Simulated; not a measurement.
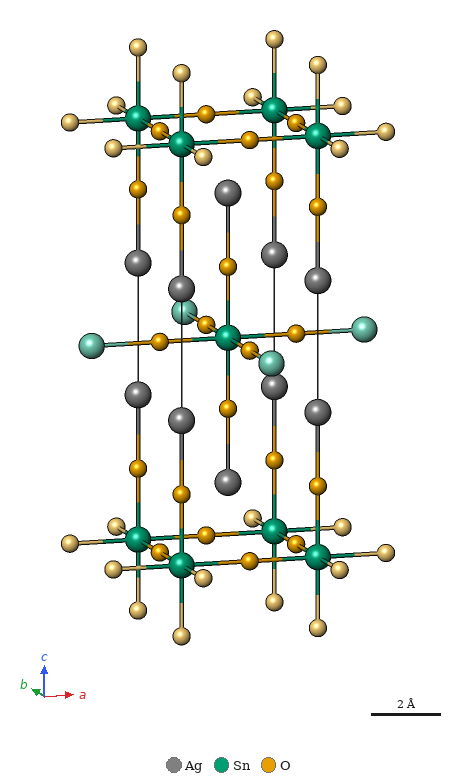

Figure 1. The structure as given in the input (ball-and-stick view of the cell 2 times as large as that of the calculation, set on its symmetry axes, seen slightly off an axis; neighbours outside the cell are drawn fainter).

**Run report: Ag2SnO4, single-point calculation**

- system: Ag2SnO4 (I4/mmm, 7 atoms in the cell)
- method: DFT PBE, scalar-relativistic, plane waves, PAW, no spin polarisation

The structure was made by a generator, so it may or may not be a known phase. Figures and captions count atoms from 1; the log counts them from 0 in places.

The input
```yaml
crystal:
  lattice:
    - [-2.079, 2.079, 6.2325]
    - [2.079, -2.079, 6.2325]
    - [2.079, 2.079, -6.2325]
  atoms:
    - { symbol: Ag, position: [0.34356197, 0.34356197, 0.0] }
    - { symbol: Ag, position: [0.65643803, 0.65643803, 0.0] }
    - { symbol: Sn, position: [0.0, 0.0, 0.0] }
    - { symbol: O, position: [0.83152828, 0.83152828, 0.0] }
    - { symbol: O, position: [0.0, 0.5, 0.5] }
    - { symbol: O, position: [0.5, 0.0, 0.5] }
    - { symbol: O, position: [0.16847172, 0.16847172, 0.0] }
basis:
  ecutwfc: 420
kpoints:
  mp_grid: { grid: [6, 6, 6] }
hamiltonian:
  xc: pbe
scf:
  occupations: { method: gaussian, width: 0.1 }
  lower_state_search: "off"
output:
  forces: true
  stress: true
  eigenvalues: true
```

Hardware: 1 thread of AMD EPYC (Zen 5), 64 GiB of memory available, shared host.

Launched with:
```bash
dft run input.yaml --threads 1 --pin off --max-ram 2560MiB --backend cpu --events-out ev --progress --plain --runs-dir out
```

Log
```
basis.fft_grid_basis auto: the FFT boxes are laid along the combinations [[1, 0, 1], [0, 1, 1], [0, 0, 1]] of the cell's own vectors, 4.158, 4.158 and 6.891 Å long. The dense box has 30×30×48 points. Along the cell's own vectors, as sized, it would have 48×48×48, 2.56 times as many. Of the 16 symmetry operations that the crystal satisfies within crystal.symmetry.tolerance (time reversal apart; of a slab, those that keep its plane) the dense box along the cell's own vectors carries 16, and the one as laid loses 12 of those. basis.fft_grid_basis: typed keeps the cell's own vectors: state it where this run's energies or levels are differenced outside the engine with another run's, or held beside a run that keeps those vectors.
Engine: dft, x86_64-unknown-linux-gnu
Pseudopotentials: kind: paw
Pseudopotential: Ag, paw, valence charge 19, recommended cutoff 420 eV (normal), Ag.paw
Pseudopotential: Sn, paw, valence charge 14, recommended cutoff 420 eV (normal), Sn.paw
Pseudopotential: O, paw, valence charge 6, recommended cutoff 420 eV (normal), O.paw
Functional definition: PBE
  parameter kappa = 0.804
  parameter beta = 0.06672455060314922
  exchange = pbe_x(kappa = kappa, mu = beta*pi^2/3)
  correlation = pbe_c(beta = beta)
Crystal: 7 atoms, lattice volume = 107.753 Å³
Basis set: ecut = 420 eV, 2097 PW (Γ), FFT grids on a1+a3, a2+a3, a3, exchange–correlation on 60×60×96 points (8 copies of the dense FFT grid, shifted against one another)
Bands: 46, of which v1, the nominal top of the filled ones, is band 38 counted from 1 (37 counted from 0)
Symmetry: 16 space group operations
Space group: I4/mmm (ITA 139), of the structure as read, at distance tolerance 4.8e-5 Å
k-points: 30 of 216
Non-local potential: Ag, projectors of the file, l = 0: 3, l = 1: 2, l = 2: 2, l = 3: 1
Non-local potential: Sn, projectors of the file, l = 0: 2, l = 1: 2, l = 2: 2, l = 3: 2
Non-local potential: O, projectors of the file, l = 0: 2, l = 1: 2, l = 2: 1
PAW form: soft (Blöchl's): semilocal exchange-correlation on the pseudo side does not see the compensation charge
PAW one-centre angular grid: Ag, 590 points (default); XC on 64 Gauss nodes
PAW one-centre angular grid: Sn, 590 points (default); XC on 64 Gauss nodes
PAW one-centre angular grid: O, 110 points (default); XC on 64 Gauss nodes
Initial density: superposition of atomic densities (neutral atoms: chi_scale 0, normalization atom), corrected by the library's trained network
Initial wavefunctions: pseudopotential atomic-orbital guess
Functional: x = pbe(κ = 0.804, μ = 0.2195149727645171), c = pbe(β = 0.06672455060314922)
SCF iter   1: F=—  HF=-23467.144444 eV  |F-HF|=—  |Δ(HF+E_count)|=         —  Δρ=3.92e-3  dr2=1.67e-2  ethr=1.77e-3  ⟨swp⟩=5.6  Hψ=5231  notcnv=0  defer=29
preconditioner: auto → LDOS  [metal: Δε(μ)=0.003 eV  Ē_g=13.132 eV  σ=0.100 eV  W_gap=0.01  n_scr=32 (ndim 8)  ℏωp=27.7 eV  f_vac=0.048  D(μ)=12.68/eV (n_scr^D=172)  β→1.0]
SCF iter   2: F=—  HF=-23467.145853 eV  |F-HF|=—  |Δ(HF+E_count)|=   1.41e-3  Δρ=2.02e-3  dr2=7.64e-3  ethr=2.20e-5  ⟨swp⟩=2.3  Hψ=2718  notcnv=0  defer=41
SCF iter   3: F=—  HF=-23467.145170 eV  |F-HF|=—  |Δ(HF+E_count)|=   6.82e-4  Δρ=1.33e-3  dr2=3.03e-3  ethr=1.00e-5  ⟨swp⟩=2.0  Hψ=1701  notcnv=0  defer=41
SCF iter   4: F=—  HF=-23467.145009 eV  |F-HF|=—  |Δ(HF+E_count)|=   1.61e-4  Δρ=8.81e-4  dr2=1.28e-3  ethr=3.98e-6  ⟨swp⟩=2.2  Hψ=2181  notcnv=0  defer=41
SCF iter   5: F=—  HF=-23467.144850 eV  |F-HF|=—  |Δ(HF+E_count)|=   1.59e-4  Δρ=4.15e-4  dr2=2.68e-4  ethr=1.68e-6  ⟨swp⟩=1.0  Hψ=1320  notcnv=0  defer=41
SCF iter   6: F=—  HF=-23467.144823 eV  |F-HF|=—  |Δ(HF+E_count)|=   2.70e-5  Δρ=2.39e-4  dr2=8.75e-5  ethr=3.53e-7  ⟨swp⟩=1.0  Hψ=1320  notcnv=0  defer=41
SCF iter   7: F=—  HF=-23467.144794 eV  |F-HF|=—  |Δ(HF+E_count)|=   2.87e-5  Δρ=1.63e-4  dr2=3.85e-5  ethr=1.15e-7  ⟨swp⟩=1.0  Hψ=1320  notcnv=0  defer=41
SCF iter   8: F=—  HF=-23467.144790 eV  |F-HF|=—  |Δ(HF+E_count)|=   4.35e-6  Δρ=6.54e-5  dr2=6.64e-6  ethr=5.07e-8  ⟨swp⟩=1.3  Hψ=1422  notcnv=0  defer=41
SCF iter   9: F=—  HF=-23467.144790 eV  |F-HF|=—  |Δ(HF+E_count)|=   5.28e-7  Δρ=2.30e-5  dr2=6.41e-7  ethr=8.74e-9  ⟨swp⟩=1.5  Hψ=1367  notcnv=0  defer=41
SCF iter  10: F=-23467.144789 eV  HF=-23467.144789 eV  |F-HF|=3.07e-9  |Δ(HF+E_count)|=   2.66e-8  Δρ=4.17e-6  dr2=1.28e-8  ethr=1.32e-10  ⟨swp⟩=9.1  Hψ=6817  notcnv=0
SCF 1 converged in 10 iterations: F = -23467.144789 eV  dr2 = 1.28e-8
  greatest PAW one-centre occupation: 1.000 electrons in one spin orbital (limit 2), on the Ag atom at site 1 (counted from 0), in its partial waves of l = 0
```

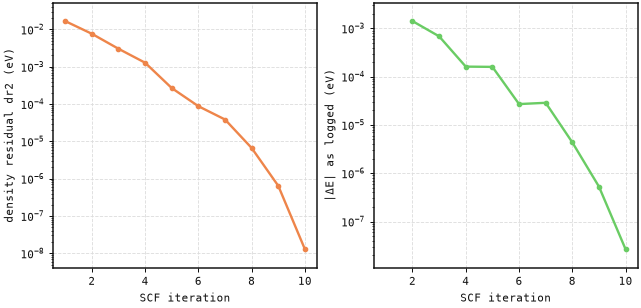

Figure 2. Convergence of the self-consistent field: density residual dr2 and size of the energy change against the SCF iteration. The residual falls at every step.

```
SCF converged after 10 iterations
Free energy (F): -23467.144789 eV
Harris-Foulkes:  -23467.144789 eV  (|F-HF|=3.07e-9)
Internal energy: -23467.080613 eV  (E = F + TS)
E sigma→0 (E₀):  -23467.112701 eV
Entropy (-TS):   -0.064177 eV (-9.168 meV/atom)
Fermi energy:    7.397813 eV
--- Per-component energies (eV) ---
  E_band       = -855.251597
  E_kinetic    = 1924.476582
  E_local      = -7821.230292  (includes V_loc(G=0)·N_el)
  E_nonlocal   = 330.941757
  E_hartree    = 3488.245284
  E_xc         = -1033.424681
  E_vxc        = -924.450220  (∫ρ·V_xc dr)
  E_paw        = -12585.660674  (= ΣΔE_a)
  E_vpaw       = -1341.487116  (= ΣTr[D̂ρ^β])
  E_aug_tail   = 0.010191  (compensation charges beyond the density's cutoff)
  E_ewald      = -7770.438778
  E_smearing   = -0.064177  (= −TS)
  E_closure    = -0.000000  (closes the sum)
  Σ components = -23467.144789   (vs F -23467.144789, Δ=0.00e0)
--- Forces (eV/Å), atoms counted from 1 ---
  atom   1  Ag    -0.00000000    -0.00000000    -0.18875032
  atom   2  Ag     0.00000000    -0.00000000     0.18875032
  atom   3  Sn    -0.00000000     0.00000000     0.00000000
  atom   4  O      0.00000000     0.00000000    -0.01555222
  atom   5  O      0.00000000    -0.00000000    -0.00000000
  atom   6  O     -0.00000000    -0.00000000    -0.00000000
  atom   7  O     -0.00000000     0.00000000     0.01555222
  max |Σ_I F_I| component: 4.28e-18 eV/Å
--- Stress (GPa, compression-positive) ---
       -6.562489      -0.000000       0.000000
       -0.000000      -6.562489       0.000000
        0.000000      -0.000000      -9.740859
  P = ⅓ Tr σ = -7.6219 GPa (-76.219 kbar)
--- Band table (eV; the first three rows and the last of 30) ---
  k-point 0: bands = ["-82.3268", "-82.3267", "-45.9235", "-45.9210", "-45.7850", "-45.7850", "-45.7838", "-45.7838", "-13.2523", "-13.0578", "-12.4750", "-12.4677", "-12.4677", "-10.1717", "-8.7619", "-7.9993", "-7.6661", "2.6150", "2.6150", "3.1068", "3.1651", "4.7916", "4.9621", "4.9621", "5.0814", "5.1814", "5.1814", "5.4140", "5.4565", "5.5885", "5.7291", "6.4764", "6.4764", "6.5922", "6.5922", "6.8204", "7.0216", "7.0599", "7.0599", "8.2436", "11.5742", "12.8304", "15.2996", "17.6770", "17.6770", "18.3511"]
  k-point 1: bands = ["-82.3268", "-82.3267", "-45.9232", "-45.9212", "-45.7852", "-45.7848", "-45.7843", "-45.7839", "-13.1424", "-13.0079", "-12.4824", "-12.4715", "-12.4713", "-10.0194", "-8.7640", "-8.0805", "-8.0699", "1.3438", "3.2109", "3.3687", "3.9763", "4.5688", "4.7136", "4.7269", "4.9385", "5.2400", "5.2935", "5.4112", "5.4271", "5.6202", "5.6576", "6.2035", "6.4169", "6.7359", "6.7576", "6.9679", "7.0414", "7.0723", "7.1039", "9.6569", "12.1889", "12.9086", "15.4697", "16.3000", "16.4894", "17.1596"]
  k-point 2: bands = ["-82.3267", "-82.3267", "-45.9228", "-45.9216", "-45.7855", "-45.7852", "-45.7843", "-45.7840", "-12.9125", "-12.8811", "-12.4976", "-12.4788", "-12.4787", "-9.6103", "-8.8706", "-8.7751", "-8.3082", "0.1061", "3.4171", "4.0863", "4.4054", "4.4299", "4.6894", "4.8228", "4.8588", "5.1302", "5.4381", "5.4563", "5.4751", "5.6791", "5.8325", "6.0592", "6.2164", "6.7137", "6.7792", "7.0653", "7.1898", "7.2137", "7.4172", "11.6189", "12.2673", "13.6645", "15.3556", "15.5133", "15.6920", "15.9355"]
  k-point 29: bands = ["-82.3268", "-82.3267", "-45.9228", "-45.9217", "-45.7851", "-45.7851", "-45.7837", "-45.7837", "-13.2523", "-13.0575", "-12.4750", "-12.4677", "-12.4677", "-10.1200", "-8.9000", "-7.9210", "-7.6662", "2.6565", "2.6565", "3.1155", "3.3911", "4.7580", "4.7580", "4.9551", "5.0728", "5.2524", "5.2711", "5.2711", "5.4222", "5.5799", "5.8452", "6.0472", "6.2432", "6.2432", "6.8496", "6.8496", "6.8544", "7.1532", "7.1532", "10.3230", "10.6338", "11.0980", "18.0810", "18.0810", "18.1567", "18.1567"]
```

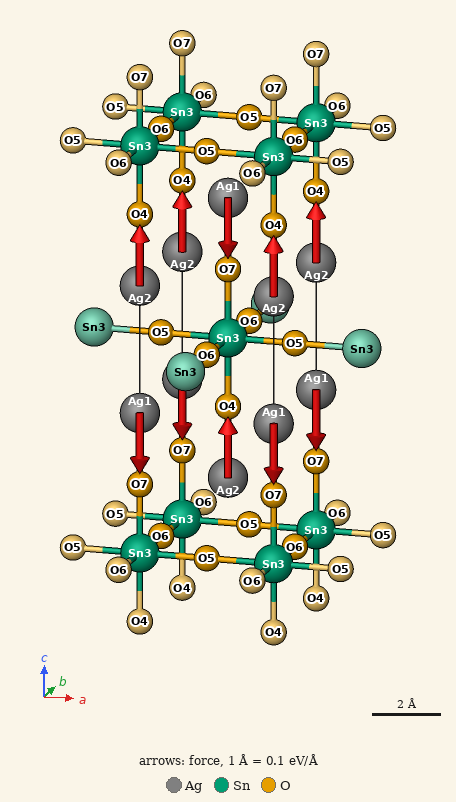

Figure 3. Forces on the atoms as red arrows (ball-and-stick view of the cell 2 times as large as that of the calculation, set on its symmetry axes, seen slightly off an axis; neighbours outside the cell are drawn fainter; atoms are numbered from 1 in the order of the input). The largest act on Ag1, Ag2 (0.19 eV/Å). The geometry is not a stationary point of this energy.

Summary

| quantity | value |
| --- | --- |
| outcome | converged |
| space group (tolerance 0.01 Å) | I4/mmm (139) |
| electrons treated | 76 |
| free energy | −23467.1448 eV |
| Fermi energy | 7.398 eV |
| gap on the k-point mesh | none (metallic) |
| pressure | −7.62 GPa |
| largest force (length of the vector) | 0.189 eV/Å |
| wall time | 2.9 s |
| peak memory | 0.49 GiB |

The cell is under a tension of 7.6 GPa at this level, so it is not at its equilibrium volume.
